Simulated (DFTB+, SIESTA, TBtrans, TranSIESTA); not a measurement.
# Pt chain with an H atom on top of one atom (relaxed at zero bias, lead layers held): electron transport, part 2 of 5

A study of how the conductance of Pt chain with an H atom on top of one atom (relaxed at zero bias, lead layers held) changes with the level of theory. The current runs along the third cell vector; the first and last atoms are layers of the leads.

SIESTA 5.4.2, TranSIESTA 5.4.2, TBtrans 5.4.2, DFTB+ 25.1 and DFTB+ 25.1, with a numpy script; PBE, numerical atomic orbitals (DZP), PseudoDojo norm-conserving files converted to PSML; other levels are named step by step (the session's first sound run).

So far. Step 2 (Relaxing the channel): The path lists 15 of the run's 16 geometries; the energy of the last one is missing from the table. From the first geometry to the last the energy changes by -0.516 eV. Step 3 (Bulk run of the lead): SIESTA lists orbital radii in bohr. The longest on the lead's atoms, 6.39 bohr, is 3.38 Å, so two such orbitals overlap up to 6.77 Å; the nearest atoms of layers two apart are 12.00 Å apart.

### 4. The junction at zero bias, case PBE, DZP

This step: PBE, numerical atomic orbitals (DZP), PseudoDojo norm-conserving files converted to PSML; open system by non-equilibrium Green functions (TranSIESTA 5.4.2).

System of this step: Pt chain with an H atom on top of one atom as built, then relaxed. The cell holds 14 atoms: 13 Pt and 1 H. Cell: a = 9.000 Å, b = 9.000 Å, c = 31.200 Å, α = 90.0°, β = 90.0°, γ = 90.0°. Regions: left electrode layer, 4 atoms (4 Pt); scattering region, 6 atoms (5 Pt and 1 H); right electrode layer, 4 atoms (4 Pt). Vacuum lies along a and b. The structure's axis is c.

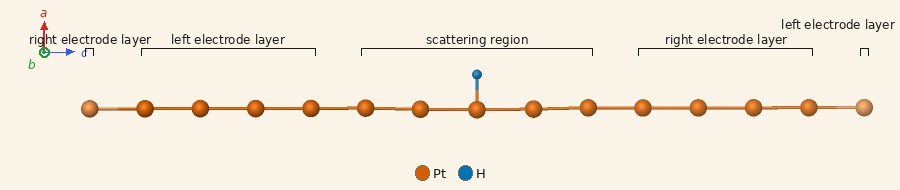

The cell of this step (platinum orange, hydrogen blue). Some periodic images of atoms are drawn too.

Now the junction itself. A periodic cycle gives a start, then the density is found from Green functions with open boundaries, summed on a complex contour that starts below the deepest valence shell.

DEV.fdf reads:

```
SystemLabel DEV
NumberOfAtoms 14
NumberOfSpecies 2
%block ChemicalSpeciesLabel
  1 78 Pt
  2 1 H
%endblock ChemicalSpeciesLabel
LatticeConstant 1.0 Ang
%block LatticeVectors
  9.000000 0.000000 0.000000
  0.000000 9.000000 0.000000
  0.000000 0.000000 31.200000
%endblock LatticeVectors
AtomicCoordinatesFormat Ang
%block AtomicCoordinatesAndAtomicSpecies
  4.500000 4.500000 1.200000 1
  4.500000 4.500000 3.600000 1
  4.500000 4.500000 6.000000 1
  4.500000 4.500000 8.400000 1
  4.511439 4.500000 10.771770 1
  4.458494 4.500000 13.144866 1
  4.434070 4.500000 15.599934 1
  5.958255 4.500000 15.599958 2
  4.458499 4.500000 18.055053 1
  4.511431 4.500000 20.428215 1
  4.500000 4.500000 22.800000 1
  4.500000 4.500000 25.200000 1
  4.500000 4.500000 27.600000 1
  4.500000 4.500000 30.000000 1
%endblock AtomicCoordinatesAndAtomicSpecies
XC.Functional GGA
XC.Authors PBE
PAO.BasisSize DZP
PAO.EnergyShift 0.01 Ry
PAO.SplitNorm 0.15
Mesh.Cutoff 300 Ry
ElectronicTemperature 300 K
Spin non-polarized
MaxSCFIterations 200
SCF.MustConverge true
SCF.DM.Tolerance 0.002
SCF.H.Tolerance 0.03 eV
TS.SCF.DM.Tolerance 0.0001
TS.SCF.H.Tolerance 2.205e-04 Ry
SCF.Mixer.Method Pulay
SCF.Mixer.Weight 0.1
SCF.Mixer.History 10
WriteMullikenPop 1
%block kgrid.MonkhorstPack
  1 0 0 0.0
  0 1 0 0.0
  0 0 5 0.0
%endblock kgrid.MonkhorstPack
%block TS.Elecs
  Left
  Right
%endblock TS.Elecs
%block TS.Elec.Left
  HS ELEC.TSHS
  DM-init bulk
  chemical-potential Left
  semi-inf-direction -A3
  electrode-position 1
  bulk true
  Eta 0.0001 eV
  Out-of-core true
  tbt.Out-of-core false
%endblock TS.Elec.Left
%block TS.Elec.Right
  HS ELEC.TSHS
  DM-init bulk
  chemical-potential Right
  semi-inf-direction +A3
  electrode-position end -1
  bulk true
  Eta 0.0001 eV
  Out-of-core true
  tbt.Out-of-core false
%endblock TS.Elec.Right
%block TS.ChemPots
  Left
  Right
%endblock TS.ChemPots
%block TS.ChemPot.Left
  mu V/2
  contour.eq
    begin
      C-Left
      T-Left
    end
%endblock TS.ChemPot.Left
%block TS.Contour.C-Left
  part circle
  from -120.0 eV + V/2 to -10 kT + V/2
  points 40
  method g-legendre
%endblock TS.Contour.C-Left
%block TS.Contour.T-Left
  part tail
  from prev to inf
  points 10
  method g-fermi
%endblock TS.Contour.T-Left
%block TS.ChemPot.Right
  mu -V/2
  contour.eq
    begin
      C-Right
      T-Right
    end
%endblock TS.ChemPot.Right
%block TS.Contour.C-Right
  part circle
  from -120.0 eV - V/2 to -10 kT - V/2
  points 40
  method g-legendre
%endblock TS.Contour.C-Right
%block TS.Contour.T-Right
  part tail
  from prev to inf
  points 10
  method g-fermi
%endblock TS.Contour.T-Right
TS.Elecs.Neglect.Principal true
TS.Contours.Eq.Pole 2.5 eV
%block TS.Contours.nEq
  neq
%endblock TS.Contours.nEq
%block TS.Contour.nEq.neq
  part line
  from -|V|/2 - 5 kT to |V|/2 + 5 kT
  delta 0.02 eV
  method mid-rule
%endblock TS.Contour.nEq.neq
SaveElectrostaticPotential true
DM.UseSaveDM true
SolutionMethod transiesta
TS.Voltage 0 eV
TS.SCF.dQ.Converge false
TS.Contours.nEq.Eta 0.005 eV
```

On the command line:

```bash
$ OMP_NUM_THREADS=1 mpirun -n 2 siesta DEV.fdf > dzp.scf0.out
```

Output:

```text
[set-up: chosen lines alone; mixer, timer, moment and ruler lines and repeats of a warning are left out throughout]
                           *  WELCOME TO SIESTA  *
reinit: Reading from file DEV.fdf
reinit: System Label: DEV
Semicore shell(s) with  8 electrons included in the valence for Pt
# WARNING: This information might be incomplete!
siesta: System type = chain
initatomlists: Number of atoms, orbitals, and projectors:     14   252   421
redata: Spin configuration                          = none
redata: Mesh Cutoff                                 =   300.0000 Ry
redata: Max. number of SCF Iter                     =      200
Total number of electrons:   235.000000
siesta: k-grid: Number of k-points = 3
ts: Voltage                                         =    0.0000 Volts
ts: Electronic temperature                          =  300.000000 K
ts: Solution method                                 =    BTD
ts:           >> Electrodes <<
ts: >> Left
ts:   Semi-infinite direction for electrode         = negative wrt. E3
ts:   Chemical shift                                =    0.000000 eV
ts:   Electronic temperature                        =  300.000000 K
ts:   Bulk H, S in electrode region                 =    T
ts: >> Right
ts:   Semi-infinite direction for electrode         = positive wrt. E3
ts:   Chemical shift                                =    0.000000 eV
ts:   Electronic temperature                        =  300.000000 K
ts:   Bulk H, S in electrode region                 =    T
ts:            >> Residual contour <<
ts:    Number of poles                              =   16
ts:          >> Equilibrium contour <<
 Left principal cell is perfect!
 Right principal cell is perfect!
Attempting to read DM, EDM from TSDE file... Failed...
Attempting to read DM from file... Failed...
transiesta: Initialization run using siesta
InitMesh: MESH = 96 x 96 x 360 = 3317760
InitMesh: Mesh cutoff (required, used) =   300.000   314.456 Ry
[...]
iscf     Eharris(eV)        E_KS(eV)     FreeEng(eV)     dDmax    Ef(eV) dHmax(eV)
   scf:    1   -45927.862360   -46083.511529   -46083.554859  1.920806 -1.561691 23.380010
   scf:    2   -46145.179554   -46117.429449   -46117.467279  0.641576 -2.488169 15.369756
   scf:    3   -46076.520832   -46120.376202   -46120.429061  1.100160 -4.234004 24.470142
   scf:    4   -46088.000929   -46133.856357   -46133.904824  0.560584 -5.418721 20.487807
   scf:    5   -46153.129268   -46151.044733   -46151.087716  0.229115 -4.969170  2.323457
   scf:    6   -46151.272048   -46151.391936   -46151.445565  0.072502 -5.153357  1.431852
   scf:    7   -46151.437740   -46151.437347   -46151.491820  0.020544 -5.180880  1.495113
   scf:    8   -46151.449335   -46151.464761   -46151.518440  0.021450 -5.176734  0.712864
   scf:    9   -46151.466704   -46151.480056   -46151.533640  0.014887 -5.178792  0.570795
   scf:   10   -46151.501712   -46151.496631   -46151.551251  0.017516 -5.202033  0.444188
   scf:   11   -46151.501443   -46151.500481   -46151.555248  0.005632 -5.204094  0.355094
   scf:   12   -46151.509067   -46151.506205   -46151.561313  0.007113 -5.206221  0.188696
   scf:   13   -46151.509057   -46151.508033   -46151.563284  0.003262 -5.204280  0.077130
   scf:   14   -46151.508065   -46151.508252   -46151.564073  0.005525 -5.209497  0.068927
   scf:   15   -46151.508493   -46151.508399   -46151.564193  0.000688 -5.208016  0.023331
SCF Convergence by DM+H criterion
max |DM_out - DM_in|         :     0.0006884040
max |H_out - H_in|      (eV) :     0.0233307633
SCF cycle converged after 15 iterations
[...]
*  WELCOME TO TRANSIESTA  *
[...]
transiesta: Initializing bulk DM in electrodes.
[...]
transiesta: Charge distribution, target =    235.00000
Total charge                  [Q]  :    235.02081
Device                        [D]  :     90.19938
Left                          [E1] :    71.23929
Left                 / device [C1] :     0.79108
Right                         [E2] :    71.23929
Right                / device [C2] :     0.79107
Other                         [O]  :      0.76071
Excess charge                [dQ]  :  2.08138E-02
ts-q:         D        E1        C1        E2        C2         dQ
ts-q:    90.418    71.239     0.771    71.239     0.771  0.198E+00
[...]
iscf     Eharris(eV)        E_KS(eV)     FreeEng(eV)     dDmax    Ef(eV) dHmax(eV)
ts-scf:    1   -56030.152028   -56026.385661   -56026.385661  0.125308 -5.208016  1.466770
ts-q:    89.877    71.239     0.757    71.239     0.757 -0.370E+00
ts-scf:    2   -56013.530528   -56020.549678   -56020.549678  0.064497 -5.208016  3.534550
ts-q:    90.450    71.239     0.754    71.239     0.754  0.196E+00
ts-scf:    3   -56026.588811   -56024.004627   -56024.004627  0.068414 -5.208016  1.389229
ts-q:    90.330    71.239     0.739    71.239     0.739  0.483E-01
ts-scf:    4   -56019.655514   -56021.857003   -56021.857003  0.014176 -5.208016  0.279683
ts-q:    90.290    71.239     0.733    71.239     0.733 -0.531E-02
ts-scf:    5   -56019.576275   -56020.723291   -56020.723291  0.011968 -5.208016  0.137822
ts-q:    90.296    71.239     0.734    71.239     0.734  0.408E-02
ts-scf:    6   -56021.057559   -56020.890253   -56020.890253  0.003483 -5.208016  0.118105
ts-q:    90.298    71.239     0.735    71.239     0.735  0.702E-02
ts-scf:    7   -56021.018878   -56020.954647   -56020.954647  0.002202 -5.208016  0.062558
ts-q:    90.285    71.239     0.737    71.239     0.737 -0.127E-02
ts-scf:    8   -56021.076412   -56021.016462   -56021.016462  0.008216 -5.208016  0.065271
ts-q:    90.325    71.239     0.746    71.239     0.746  0.558E-01
ts-scf:    9   -56023.683824   -56022.352611   -56022.352611  0.012729 -5.208016  0.306844
ts-q:    90.282    71.239     0.738    71.239     0.738 -0.382E-02
ts-scf:   10   -56019.731224   -56021.049394   -56021.049394  0.013686 -5.208016  0.070234
ts-q:    90.282    71.239     0.738    71.239     0.738 -0.398E-02
ts-scf:   11   -56021.075672   -56021.062546   -56021.062546  0.000414 -5.208016  0.068603
ts-q:    90.290    71.239     0.739    71.239     0.739  0.766E-02
ts-scf:   12   -56021.558911   -56021.310200   -56021.310200  0.002542 -5.208016  0.001720
ts-q:    90.289    71.239     0.739    71.239     0.739  0.702E-02
ts-scf:   13   -56021.275271   -56021.292772   -56021.292772  0.000153 -5.208016  0.003247
ts-q:    90.290    71.239     0.739    71.239     0.739  0.750E-02
ts-scf:   14   -56021.315250   -56021.303984   -56021.303984  0.000147 -5.208016  0.000118
ts-q:    90.290    71.239     0.739    71.239     0.739  0.750E-02
ts-scf:   15   -56021.303628   -56021.303806   -56021.303806  0.000004 -5.208016  0.000126
SCF Convergence by DM+H criterion
max |DM_out - DM_in|         :     0.0000041935
max |H_out - H_in|      (eV) :     0.0001263132
     Q(TS) - Q(dev)          :     0.0074954820
SCF cycle converged after 15 iterations
[...]
siesta: E_KS(eV) =           -46151.1966
[...]
Max    2.948752    constrained
[...]
Max    2.948752    constrained
[...]
transiesta: Charge distribution, target =    235.00000
Total charge                  [Q]  :    235.00750
Device                        [D]  :     90.28981
Left                          [E1] :    71.23929
Left                 / device [C1] :     0.73919
Right                         [E2] :    71.23929
Right                / device [C2] :     0.73921
Other                         [O]  :      0.76071
Excess charge                [dQ]  :  7.49548E-03
[...]
siesta: Final energy (eV):
siesta:  Band Struct. =   -8010.516548
siesta:       Kinetic =   13246.953127
siesta:       Hartree =   33686.327503
siesta:         Edftu =       0.000000
siesta:       Eso     =       0.000000
siesta:    Ext. field =       0.000000
siesta:         Exch. =   -7899.419791
siesta:         Corr. =    -492.420780
siesta:     Bulk bias =       0.000000
siesta:   Exch.-corr. =   -8391.840570
siesta:  Ion-electron =  -82626.559884
siesta:       Ion-ion =   -2066.076731
siesta:       Ekinion =       0.000000
siesta: D3 dispersion =       0.000000
siesta:         Total =  -46151.196555
ts:         E-dN  =       0.000000
ts:     Band Stru =   -3106.478984
ts:       Kinetic =    5107.264184
ts:      Ion-elec =  -84356.978192
ts:         Total =  -56021.303806
siesta:         Fermi =      -5.208016
siesta: Atomic forces (eV/Ang):
siesta:      1    0.000001   -0.000000    0.005839
siesta:      2    0.000005    0.000000   -0.000712
siesta:      3    0.010655    0.000000    0.253804
siesta:      4   -0.095366    0.000000    2.388653
siesta:      5    0.076193    0.000000   -2.948752
siesta:      6    0.027005    0.000000   -0.140223
siesta:      7   -0.032876   -0.000000    0.000832
siesta:      8   -0.003521    0.000000   -0.000022
siesta:      9    0.026984    0.000000    0.140550
siesta:     10    0.076146   -0.000000    2.946810
siesta:     11   -0.095335    0.000000   -2.387814
siesta:     12    0.010651    0.000000   -0.253701
siesta:     13    0.000005   -0.000000    0.000707
siesta:     14    0.000001    0.000000   -0.005844
siesta: ----------------------------------------
siesta:    Tot    0.000548    0.000000    0.000125
[...]
WARNING: BASIS_ENTHALPY and BASIS_HARRIS_ENTHALPY files are deprecated. They will be removed in future releases.
[...]
Mulliken Atomic Populations:
Atom #   charge [q] valence [e]  Species
     1    -0.000000   18.000000  Pt
     2    -0.000000   18.000000  Pt
     3    -0.001537   18.001537  Pt
     4     0.012301   17.987699  Pt
     5    -0.015788   18.015788  Pt
     6    -0.023423   18.023423  Pt
     7     0.295625   17.704375  Pt
     8    -0.246235    1.246235  H
     9    -0.023405   18.023405  Pt
    10    -0.015785   18.015785  Pt
    11     0.012288   17.987712  Pt
    12    -0.001536   18.001536  Pt
    13     0.000000   18.000000  Pt
    14     0.000000   18.000000  Pt
--------------------
 Total    -0.007495
[...]
dhscf: Vacuum level (max, mean) =    0.169242    0.101064 eV
[...]
Job completed
Job completed
```

Wall time 37 s (2 MPI ranks of Intel Xeon 6975P-C (Granite Rapids), shared host); peak memory 0.8 GiB.

This step gave:

```
orbitals                         : 252
excess charge of the open region : 0.0075 e
```

The open region is not held to a fixed charge; it ends 0.0075 electron over neutrality, which is small.

### 5. T(E) at 0 V, case PBE, DZP

This step: PBE, numerical atomic orbitals (DZP), PseudoDojo norm-conserving files converted to PSML; open system by non-equilibrium Green functions (TBtrans 5.4.2).

T(E) comes from the Green function of the saved Hamiltonian with both leads attached, energy by energy.

TBT.fdf reads:

```
TS.Voltage 0 eV
%block TBT.k
  1 0 0 0.0
  0 1 0 0.0
  0 0 1 0.0
%endblock TBT.k
%block TBT.Contour.line
  from -2.0125 eV to 2.0125 eV
  delta 0.025 eV
  method mid-rule
%endblock TBT.Contour.line
TBT.T.Bulk true
TBT.DOS.Gf true
TBT.T.Eig 3
TBT.Elecs.Eta 0.0001 eV
TBT.DOS.A true
TBT.Current.Orb true
%include DEV.fdf
```

On the command line:

```bash
$ OMP_NUM_THREADS=1 mpirun -n 2 tbtrans TBT.fdf > dzp.tbt0.out
```

Output:

```text
[set-up: chosen lines alone; mixer, timer, moment and ruler lines and repeats of a warning are left out throughout]
                           *  WELCOME TO TBtrans  *
reinit: Reading from file TBT.fdf
reinit: System Label: DEV
tbt: Number of transport k-points = 1
tbt: Electronic temperature (reference)             =  300.0000 K
tbt: No applied bias
tbt:           >> Electrodes <<
tbt: >> Left
tbt:   Chemical shift                               =    0.000000 eV
tbt:   Electronic temperature                       =  300.000000 K
tbt:   Electrode self-energy imaginary Eta          =  0.1000E-03 eV
tbt: >> Right
tbt:   Chemical shift                               =    0.000000 eV
tbt:   Electronic temperature                       =  300.000000 K
tbt:   Electrode self-energy imaginary Eta          =  0.1000E-03 eV
ts:              >> TBtrans contour <<
 Left principal cell is perfect!
 Right principal cell is perfect!
Region (6): [A]-device
  [ 5 -- 10 ]
  [ 1 -- 4 ]
  [ 5 -- 6 ]
  [ 11 -- 14 ]
  [ 9 -- 10 ]
Region (3): [TRI] device region
tbt: [memory] sum of electrode and sparse: 1.120 MB
tbt: Estimated file size of DEV.TBT.nc: 4.916 MB
[...]
Currents (ensure entire Fermi function window):
Left -> Right, V [V] / I [A]:  0.00000     V /  0.00000     A
Left -> Right, V [V] / P [W]:  0.00000     V /  0.00000     W
```

Elapsed: 3.2 s, on 2 MPI ranks; peak memory 0.18 GiB.

This step gave:

* transmission at the Fermi level: 3.102
* open channels of the lead: 3.998
* conductance: 3.103 G₀
* thermopower: 0.9853 μV/K

One spin. Table of transmission by energy, zero at the Fermi level:

```
energy (eV)  transmission
    -2.0000          2.65
    -1.7500          2.68
    -1.5000          3.49
    -1.3250          3.74
    -1.2500          3.68
    -1.1250          3.81
    -1.0000          3.52
    -0.7500          3.38
    -0.5000          3.51
    -0.3500          3.78
    -0.2500          3.46
     0.0000          3.10
     0.2500          3.00
     0.5000          2.73
     0.7500         0.974
     1.0000         0.982
     1.2500         0.987
     1.5000         0.989
     1.7500         0.985
     2.0000         0.960
```

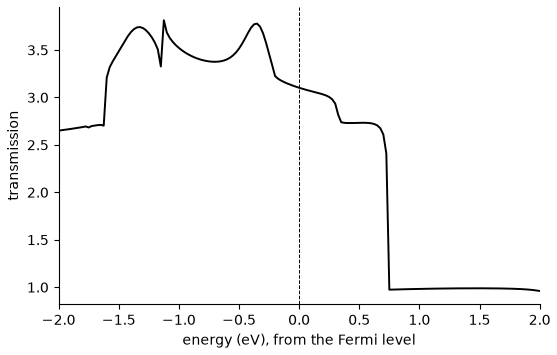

Transmission against energy.

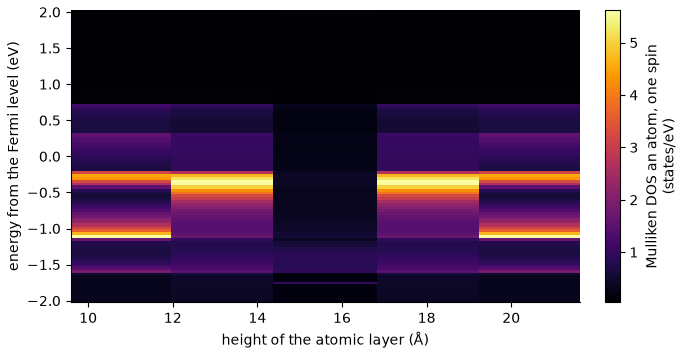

Mulliken DOS an atom, one spin over height of the atomic layer and energy from the Fermi level.

One spin. Table of open channels of the lead by energy, zero at the Fermi level:

```
energy (eV)  open channels of the lead
    -2.0000                       3.00
    -1.7500                       3.00
    -1.5000                       4.00
    -1.2500                       4.00
    -1.0000                       5.99
    -0.7500                       5.99
    -0.5000                       5.99
    -0.2500                       5.99
     0.0000                       4.00
     0.2500                       4.00
     0.5000                       3.00
     0.7500                      1.000
     1.0000                      1.000
     1.2500                      1.000
     1.5000                      1.000
     1.7500                      1.000
     2.0000                      1.000
```

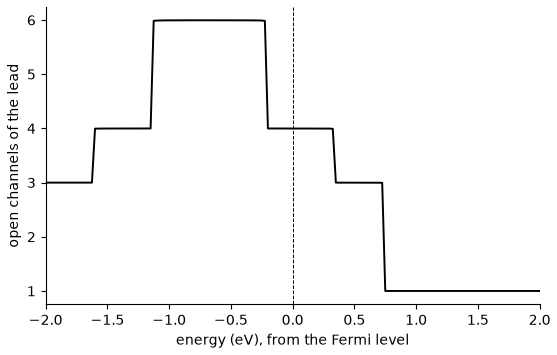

Open channels of the lead against energy.

The density of states, device has structure finer than the step of the table below, so its rows give means over 0.25 eV, whole bins alone (the curve runs from -2 to 2 eV). Peaks (eV: height): -1.600: 8.46, -1.125: 23.2, -0.300: 20.0, 0.725: 6.68.

One spin; device region. Density of states, device against energy, zero at the Fermi level; means over each step:

```
energy (eV)  density of states, device (states/eV)
      -1.75                                   2.05
      -1.50                                   6.10
      -1.25                                   5.54
      -1.00                                   11.4
      -0.75                                   7.29
      -0.50                                   10.7
      -0.25                                   12.9
       0.00                                   4.24
       0.25                                   4.86
       0.50                                   2.98
       0.75                                   2.38
       1.00                                  0.395
       1.25                                  0.381
       1.50                                  0.383
       1.75                                  0.412
```

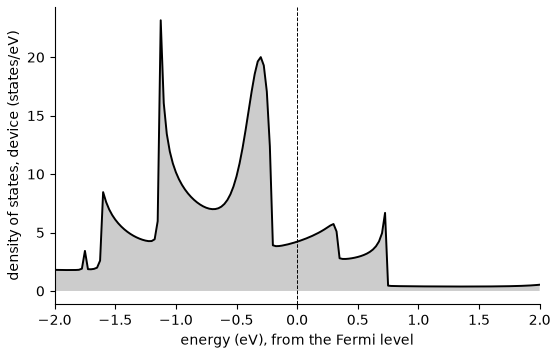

Density of states, device against energy.

Table of eigenchannel transmission by energy, zero at the Fermi level:

```
energy (eV)  channel 1  channel 2  channel 3
    -2.0000      0.972      0.931      0.748
    -1.7500      0.972      0.924      0.787
    -1.5000      0.991      0.946      0.839
    -1.2500      1.000      0.953      0.873
    -1.0000      0.994      0.955      0.867
    -0.7500      0.990      0.953      0.870
    -0.5000      0.985      0.945      0.863
    -0.2500      0.980      0.938      0.857
     0.0000      0.978      0.931      0.850
     0.2500      0.985      0.933      0.845
     0.5000      0.951      0.945      0.836
     0.7500      0.974     9.5e-6     2.5e-6
     1.0000      0.982     1.6e-9     1.5e-9
     1.2500      0.987    2.0e-10    1.5e-10
     1.5000      0.989    7.2e-11    3.5e-11
     1.7500      0.985    4.8e-11    1.4e-11
     2.0000      0.960    6.3e-11    7.5e-12
```

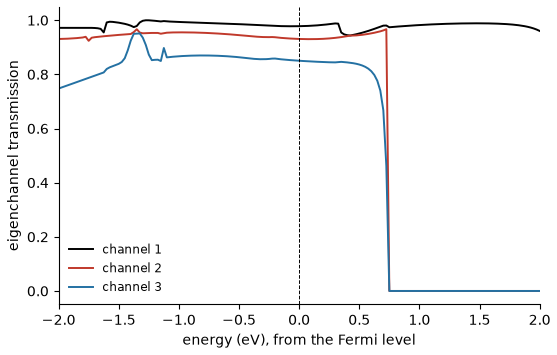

Eigenchannel transmission, plotted against energy.

The conductance is 3.10 G0. The largest eigenchannels at the Fermi level pass 0.98, 0.93 and 0.85; of T(E_F) = 3.10, 0.34 runs in channels that were not listed. By hand: With G0 = 2e²/h = 77.48 µS, G = 3.10 × 77.48 µS = 240 µS, a resistance of 4.16 kΩ. Mott's formula S = −(π²k²T/3e) d ln T/dE has the factor 7.33 µV/K × eV at 300 K; T(−0.05 eV) = 3.123 and T(+0.05 eV) = 3.083 give a slope of -0.130 per eV and S ≈ 0.951 µV/K, against 0.985 from the full integral.

[end of part 2 of 5]

[Logs are printed without paths, hosts, clocks, repeated set-up lines and the standing remarks that a program may print on its own settings, such as how far it seeks lower states.]

[Hosts, paths, dates, database ids (printed as entryN), source tags and the programs' standing remarks are cut or masked in the printed files.]

[The hand estimate by Mott's formula is printed only where it lies within 25 % of the full integral.]
